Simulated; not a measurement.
# Infrared and Raman spectrum of PtTeSe from first principles

A single layer of PtTeSe with a hexagonal cell, 2.7 Å from its lowest to its highest nuclei; a = 3.841 Å in the plane. Zone-centre modes computed with PBEsol by linear response (a plane-wave cutoff of 420 eV and 9 × 9 × 1 k-points). Each line is drawn with a width of 10 cm⁻¹, chosen for the plot; the lines are those of transverse modes.

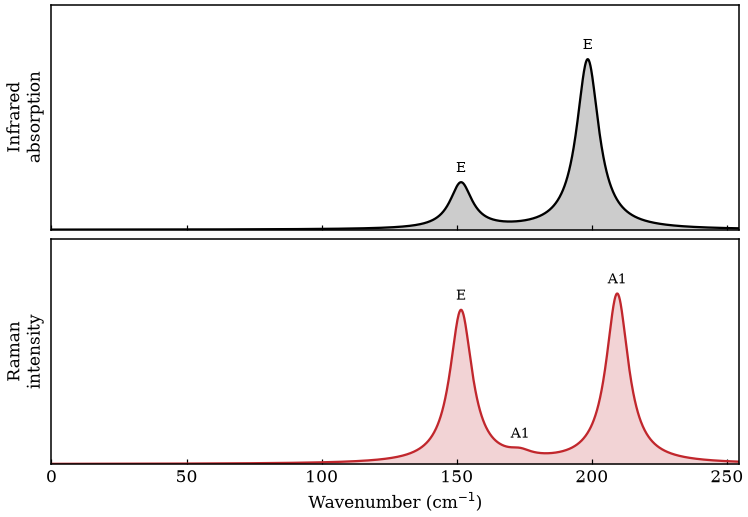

Of the 9 modes at the zone centre three are acoustic. The other 6 lie at four frequencies. In the infrared spectrum the E mode at 198.5 cm⁻¹ stands out. In the Raman spectrum the A1 mode at 209.4 cm⁻¹ is the strongest. The crystal lacks a centre of inversion, which lets a mode appear in both spectra: 152 cm⁻¹.

| frequency (cm⁻¹) | modes | symmetry | infrared (strongest = 100) | Raman (strongest = 100) |
| --- | --- | --- | --- | --- |
| 151.6 | 2 | E | 27 | 90 |
| 173.5 | 1 | A1 | 0 | 3.2 |
| 198.5 | 2 | E | 100 | 0.1 |
| 209.4 | 1 | A1 | 0 | 100 |

The run (DFPT phonons and Raman tensors, PBEsol, TePtSe, 3 atoms, k-mesh 9×9×1, cutoff 420 eV) took 19 min on 4 threads of Arm Neoverse V2, shared host.
